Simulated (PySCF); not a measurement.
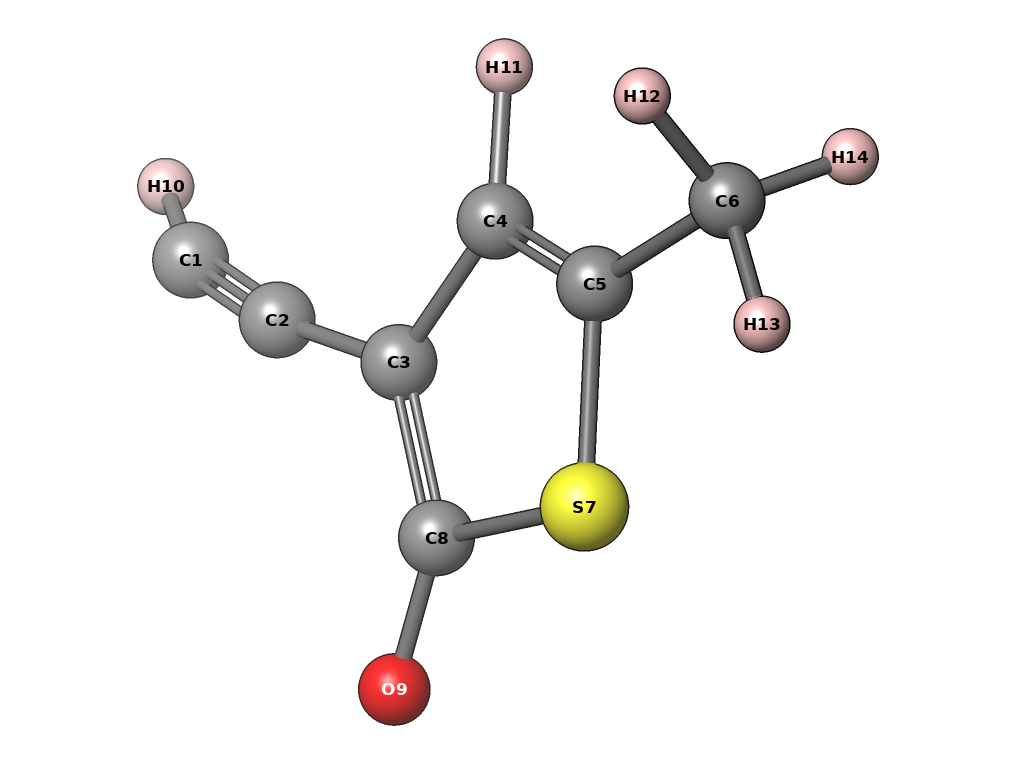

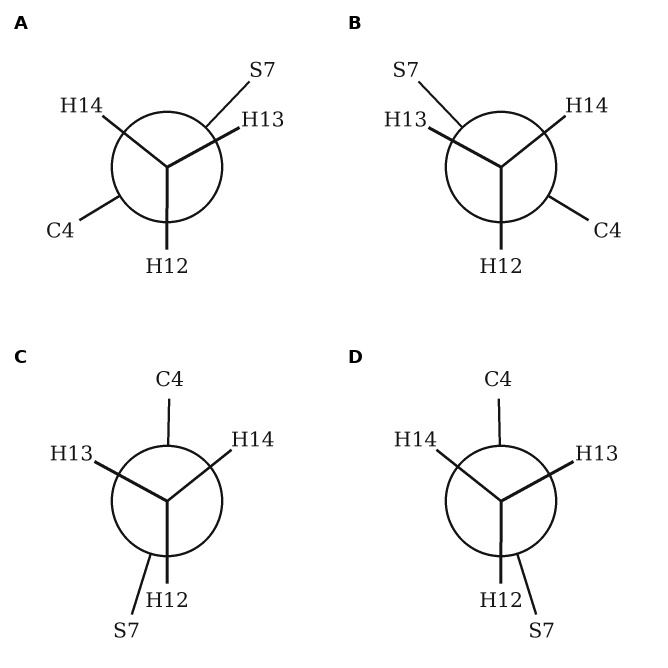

Atoms fade into the background with distance from the viewer. Bonds that would overlap in a projection are set slightly apart. The species has charge −1 and is a spin singlet. Geometry: a frame of a GFN2-xTB molecular-dynamics simulation, not a minimum.

Which Newman projection shows the view along C6–C5, with C6 in front?

Answer. A. The torsion angle H12–C6–C5–S7 is −126°, anticlinal.

Run time: the PBE0/pcSseg-1 NMR shielding run behind this (14 atoms in its input) needed 62 s of wall time on one thread (processor not recorded).
